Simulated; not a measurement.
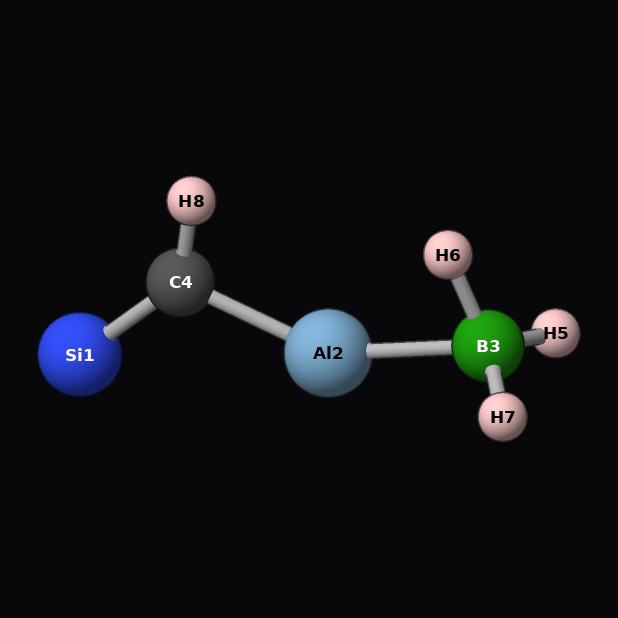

The questions are on Mulliken charges. Computed geometry: PBE-D4/def2-SVP optimisation. No frequency run is at hand to confirm it as a minimum. Level of theory: RKS PBE-D4/def2-SVP.

List the Mulliken charges.

| atom | value (e) |
| --- | --- |
| Si1 | 0.24 |
| Al2 | 0.44 |
| B3 | −0.31 |
| C4 | −0.51 |
| H5 | 0.03 |
| H6 | −0.04 |
| H7 | 0.03 |
| H8 | 0.12 |

Mulliken values depend strongly on the basis set and can even reverse the polarity of a bond.

The run behind this (8 atoms in its input) took 27 s of wall time on 2 threads of Intel Xeon Platinum 8488C. The host was shared with other jobs. The program was a development build.
